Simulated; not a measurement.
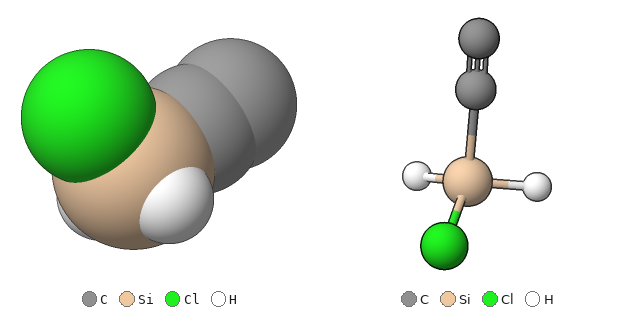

The picture comes from a calculation with the program.

The same structure drawn twice, from different directions.

Charge 0, doublet. Geometry: atoms displaced at random (about 0.12 Å) from a stationary point of PBE0-D4.

Description:

The molecule is C2H2ClSi. Its SMILES string is `[C]#C[SiH2]Cl`. It has no ring. Among its groups: Si–H bond. It is an open-shell species. Coordination, clear cases only: 1 C linear.

Run time: the PBE-D4/def2-TZVPP run behind this (6 atoms in its input) needed 6.5 s (wall time) on 4 threads (processor not recorded). The program was a development build.
